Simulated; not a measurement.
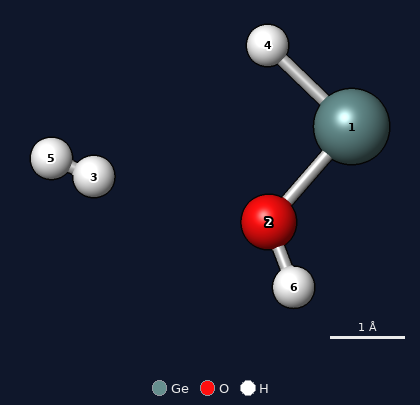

Fig. 1: The structure as given in the input (ball-and-stick view, seen at a tilt; atoms are numbered from 1 in the order of the input). Sticks mark near contacts.

**Geometry relaxation of GeH₄O**

System: GeH₄O.
Method: RKS PBE0-D4/def2-TZVP.

The input holds or restrains some coordinates. Figures and captions count atoms from 1; the log counts them from 0 in places.

Input:
```yaml
crystal:
  periodic: [false, false, false]
  atoms:
    - { symbol: Ge, position_ang: [-1.065348, 0.506938, -1.472914] }
    - { symbol: O, position_ang: [-0.427496, -0.754458, -0.442853] }
    - { symbol: H, position_ang: [1.057905, -0.018139, 1.389429] }
    - { symbol: H, position_ang: [-0.320398, 1.675159, -0.673547] }
    - { symbol: H, position_ang: [1.421128, 0.258218, 1.823908] }
    - { symbol: H, position_ang: [-0.665888, -1.667816, -0.624027] }
basis:
  gaussian: { orbitals: def2-TZVP }
hamiltonian:
  xc: pbe0
  dispersion: d4
output:
  forces: true
relax:
  f_tol: 0.02
  max_steps: 50
  escape_saddle: false
  constraints: [{ distance: [1, 2] }, { distance: [0, 1] }]
scf:
  lower_state_search: "off"
```

Hardware: 1 thread of Arm Neoverse V2, 24 GiB of memory available, shared host.

Run as:
```bash
dft run input.yaml --threads 1 --pin off --max-ram 2560MiB --backend cpu --events-out ev --progress --plain --runs-dir out
```

Log:
```
The last accepted step is kept in [file] (removed where the run ends without a failure and the disk answers)
Engine: dft, aarch64-unknown-linux-gnu
Functional definition: PBE0
  parameter a = 0.25
  parameter kappa = 0.804
  parameter beta = 0.06672455060314922
  exchange = (1 - a)*pbe_x(kappa = kappa, mu = beta*pi^2/3) + a*exact_x
  correlation = pbe_c(beta = beta)
these checks for a lower state are left out or cut short: stability, starts, cluster_reference, orbital_swaps, neighbouring_geometries, increment
728 factors; their error is unknown
mean field evaluation 1: about -58615.1036 eV, gradient 5.6e1 eV
mean field evaluation 2: about -58583.5005 eV, gradient 1.3e2 eV
mean field evaluation 4: about -58620.2872 eV, gradient 3.0e0 eV
mean field evaluation 8: about -58620.5849 eV, gradient 2.0e-1 eV
mean field evaluation 16: about -58620.5850 eV, gradient 3.8e-6 eV
mean field -58620.58499762 eV, -2154.2667642031 hartree, gradient 8.8e-7 eV, S^2 0.000000; 0 other end points of the search recorded, 0 dependent functions left out
the calculation of the forces begins
reference -58620.58502332 eV, -2154.2667651473 hartree; 22, 22 occupied and 81, 81 virtual orbitals, 728 factors
relax step   1: F+E_penalty+E_count = -58620.64013714 eV  Δ(F+E_penalty+E_count) = +0.000e0 eV  max|allowed force component| = 4.326e0 eV/Å  Δτ_max = 0.0000 Å  (16 SCF iters, accepted)
  distance O 1 - H 2 held at 2.471000 Å   reaction = +3.3626e0 eV/Å
  distance Ge 0 - O 1 held at 1.749000 Å   reaction = -3.7132e-1 eV/Å
these checks for a lower state are left out or cut short: stability, starts, cluster_reference, orbital_swaps, neighbouring_geometries, increment
728 factors; their error is unknown
mean field -58620.91213949 eV, -2154.2787864451 hartree, gradient 1.8e-6 eV, S^2 0.000000; 0 other end points of the search recorded, 0 dependent functions left out
the calculation of the forces begins
reference -58620.91216578 eV, -2154.2787874109 hartree; 22, 22 occupied and 81, 81 virtual orbitals, 728 factors
relax step   2: F+E_penalty+E_count = -58620.96628654 eV  Δ(F+E_penalty+E_count) = -3.261e-1 eV  max|allowed force component| = 3.281e-1 eV/Å  Δτ_max = 0.1346 Å  (20 SCF iters, accepted)
  distance O 1 - H 2 held at 2.471000 Å   reaction = +2.6440e-1 eV/Å
  distance Ge 0 - O 1 held at 1.749000 Å   reaction = -1.0238e0 eV/Å
these checks for a lower state are left out or cut short: stability, starts, cluster_reference, orbital_swaps, neighbouring_geometries, increment
728 factors; their error is unknown
mean field evaluation 32: about -58620.8996 eV, gradient 2.8e-6 eV
mean field -58620.89959555 eV, -2154.2783254634 hartree, gradient 2.8e-6 eV, S^2 0.000000; 0 other end points of the search recorded, 0 dependent functions left out
the calculation of the forces begins
reference -58620.89962157 eV, -2154.2783264199 hartree; 22, 22 occupied and 81, 81 virtual orbitals, 728 factors
relax step   3: F+E_penalty+E_count = -58620.95430820 eV  Δ(F+E_penalty+E_count) = +1.198e-2 eV  max|allowed force component| = 7.752e-1 eV/Å  Δτ_max = 0.1022 Å  (20 SCF iters, rejected (line search))
  distance O 1 - H 2 held at 2.471000 Å   reaction = -3.4454e-1 eV/Å
  distance Ge 0 - O 1 held at 1.749000 Å   reaction = -1.3722e0 eV/Å
these checks for a lower state are left out or cut short: stability, starts, cluster_reference, orbital_swaps, neighbouring_geometries, increment
728 factors; their error is unknown
mean field -58620.92262177 eV, -2154.2791716614 hartree, gradient 1.4e-6 eV, S^2 0.000000; 0 other end points of the search recorded, 0 dependent functions left out
the calculation of the forces begins
reference -58620.92264801 eV, -2154.2791726259 hartree; 22, 22 occupied and 81, 81 virtual orbitals, 728 factors
relax step   4: F+E_penalty+E_count = -58620.97697071 eV  Δ(F+E_penalty+E_count) = -1.068e-2 eV  max|allowed force component| = 5.702e-2 eV/Å  Δτ_max = 0.0511 Å  (20 SCF iters, accepted)
  distance O 1 - H 2 held at 2.471000 Å   reaction = +6.8344e-2 eV/Å
  distance Ge 0 - O 1 held at 1.749000 Å   reaction = -1.0850e0 eV/Å
these checks for a lower state are left out or cut short: stability, starts, cluster_reference, orbital_swaps, neighbouring_geometries, increment
728 factors; their error is unknown
mean field -58620.92379507 eV, -2154.2792147794 hartree, gradient 7.5e-7 eV, S^2 0.000000; 0 other end points of the search recorded, 0 dependent functions left out
the calculation of the forces begins
reference -58620.92382136 eV, -2154.2792157457 hartree; 22, 22 occupied and 81, 81 virtual orbitals, 728 factors
relax step   5: F+E_penalty+E_count = -58620.97814935 eV  Δ(F+E_penalty+E_count) = -1.179e-3 eV  max|allowed force component| = 8.064e-3 eV/Å  Δτ_max = 0.0212 Å  (21 SCF iters, accepted)
  distance O 1 - H 2 held at 2.471000 Å   reaction = -1.5276e-2 eV/Å
  distance Ge 0 - O 1 held at 1.749000 Å   reaction = -1.1210e0 eV/Å
```

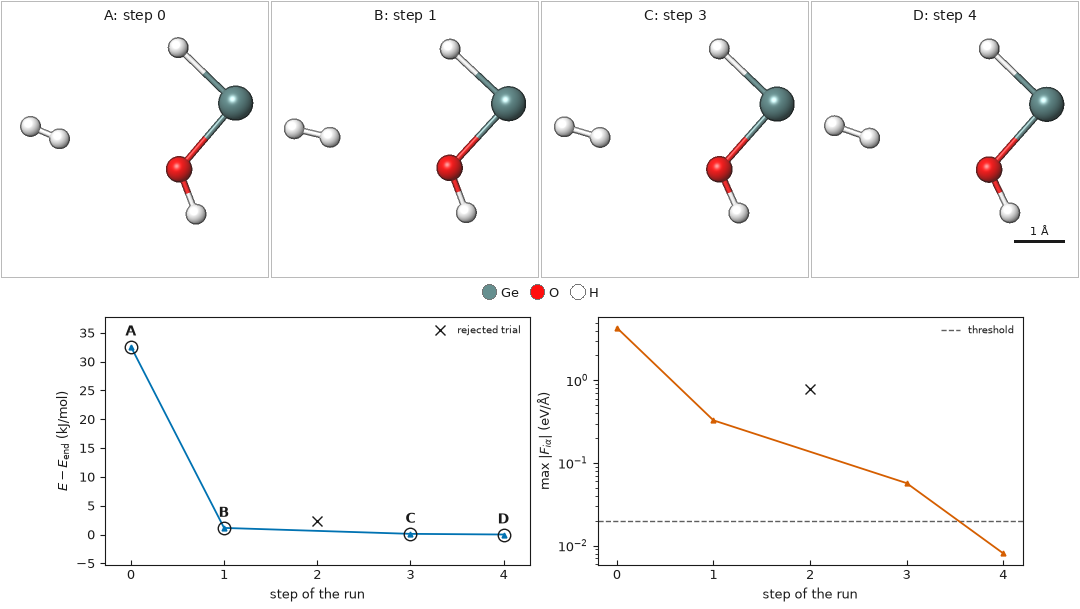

Fig. 2: Frames of the restrained relaxation (ball-and-stick view, seen on its broad side) above the curves, on which the letters mark them (the first geometry is step 0 here and step 1 in the log).

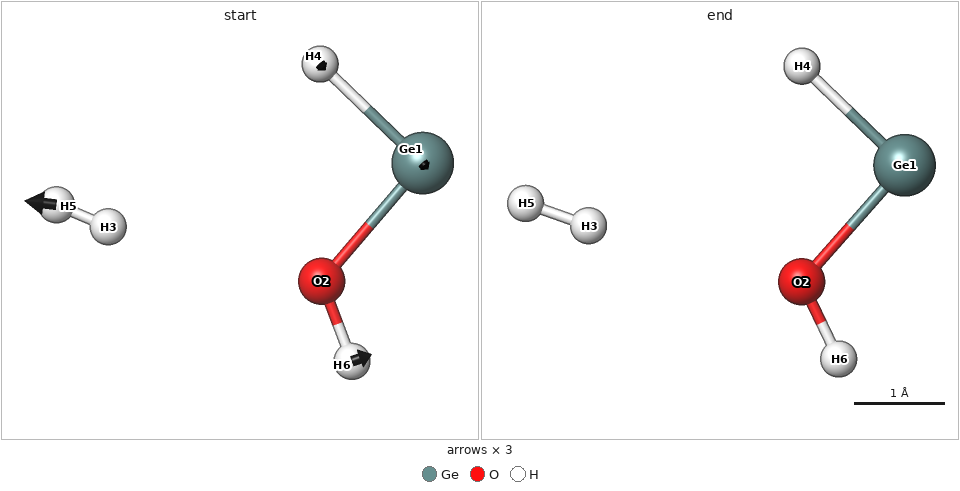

Fig. 3: Before (left) and after (right) the restrained relaxation, at one scale (ball-and-stick view, seen on its broad side). The black arrows give the displacements, magnified 3 times. Over 4 geometry steps the energy falls by 32.6 kJ/mol. The largest force component goes from 4.3 to 0.0081 eV/Å. The line search rejected the trial step at point 2 (counted from 0) and went back. The atom that moves furthest after the best rigid fit is H5 (0.12 Å). Largest moves by element: H 0.12 Å, Ge 0.03 Å, O 0.01 Å. Among the contacts that change: H3–H5 0.630 → 0.748 Å. Among the angles that change: Ge1–O2–H6 118.9° → 113.1°. (Atoms are counted from 1 in the order of the input.)

```
Total energy: -58620.97817565 eV, -2154.2812132289 hartree
Atom 0 at    -1.074509     0.482385    -1.490398 Å, force    -0.410181     0.803666    -0.668146 eV/Å
Atom 1 at    -0.428848    -0.759559    -0.441733 Å, force     0.404665    -0.798619     0.660262 eV/Å
Atom 2 at     1.055720    -0.007807     1.384948 Å, force     0.009657     0.000760     0.012803 eV/Å
Atom 3 at    -0.336879     1.651080    -0.683867 Å, force    -0.003267     0.001040    -0.004685 eV/Å
Atom 4 at     1.497049     0.278084     1.917370 Å, force    -0.001963     0.001217    -0.002879 eV/Å
Atom 5 at    -0.712631    -1.644282    -0.686324 Å, force     0.001090    -0.008064     0.002645 eV/Å
Dipole moment:    -0.176722    -0.196227    -0.205292 e Å
Checks for a lower state left out: stability, starts, cluster_reference, orbital_swaps, neighbouring_geometries, increment
```

Trajectory as extended XYZ (Å, eV, eV/Å), 5 frames, from step=1 to step=5:
```
6
Properties=species:S:1:pos:R:3:forces:R:3 step=1 energy=-58620.64014
Ge   -1.0653    0.5069   -1.4729   -0.4857   0.5778  -0.7296
O    -0.4275   -0.7545   -0.4429    0.5477  -0.7203   0.8199
H     1.0579   -0.0181    1.3894   -3.5965  -2.7318  -4.3024
H    -0.3204    1.6752   -0.6735    0.0377  -0.0448   0.0609
H     1.4211    0.2582    1.8239    3.6164   2.7453   4.3265
H    -0.6659   -1.6678   -0.6240   -0.1196   0.1738  -0.1753
6
Properties=species:S:1:pos:R:3:forces:R:3 step=2 energy=-58620.96629
Ge   -1.1033    0.4917   -1.5174   -0.3634   0.7028  -0.5484
O    -0.4196   -0.7261   -0.4646    0.4519  -0.8320   0.7566
H     1.0511    0.0108    1.3793   -0.2564  -0.1319  -0.3174
H    -0.3473    1.6430   -0.7001   -0.0419   0.0654  -0.0904
H     1.4958    0.2181    1.9284    0.2652   0.1336   0.3281
H    -0.6768   -1.6375   -0.6256   -0.0554   0.0621  -0.1286
6
Properties=species:S:1:pos:R:3:forces:R:3 step=3 energy=-58620.95431 accepted=F
Ge   -1.0592    0.4913   -1.4742   -0.4251   0.6926  -0.8464
O    -0.4902   -0.7716   -0.4063    0.4486  -1.4059   0.4803
H     1.0384    0.0610    1.3475    0.1832   0.0391   0.2400
H    -0.3152    1.6659   -0.6823   -0.0146  -0.0563   0.1258
H     1.4997    0.2355    1.9211   -0.1723  -0.0447  -0.2237
H    -0.6736   -1.6822   -0.7057   -0.0198   0.7752   0.2240
6
Properties=species:S:1:pos:R:3:forces:R:3 step=4 energy=-58620.97697
Ge   -1.0797    0.4869   -1.4962   -0.4063   0.7559  -0.6467
O    -0.4289   -0.7536   -0.4490    0.4421  -0.7556   0.7110
H     1.0515    0.0072    1.3772   -0.0370  -0.0319  -0.0435
H    -0.3374    1.6494   -0.6845   -0.0077   0.0102  -0.0180
H     1.4968    0.2572    1.9212    0.0451   0.0325   0.0542
H    -0.7024   -1.6471   -0.6688   -0.0363  -0.0111  -0.0570
6
Properties=species:S:1:pos:R:3:forces:R:3 step=5 energy=-58620.97815
Ge   -1.0745    0.4824   -1.4904   -0.4102   0.8037  -0.6681
O    -0.4288   -0.7596   -0.4417    0.4047  -0.7986   0.6603
H     1.0557   -0.0078    1.3849    0.0097   0.0008   0.0128
H    -0.3369    1.6511   -0.6839   -0.0033   0.0010  -0.0047
H     1.4970    0.2781    1.9174   -0.0020   0.0012  -0.0029
H    -0.7126   -1.6443   -0.6863    0.0011  -0.0081   0.0026
```

Key numbers:

- outcome: converged under the restraints of the input
- total energy: −58620.9782 eV
- mean-field energy: −58620.9238 eV
- largest force (length of the vector) at the end, held atoms and coordinates included: 1.123 eV/Å
- wall time: 7.1 s
- peak memory: 0.15 GiB
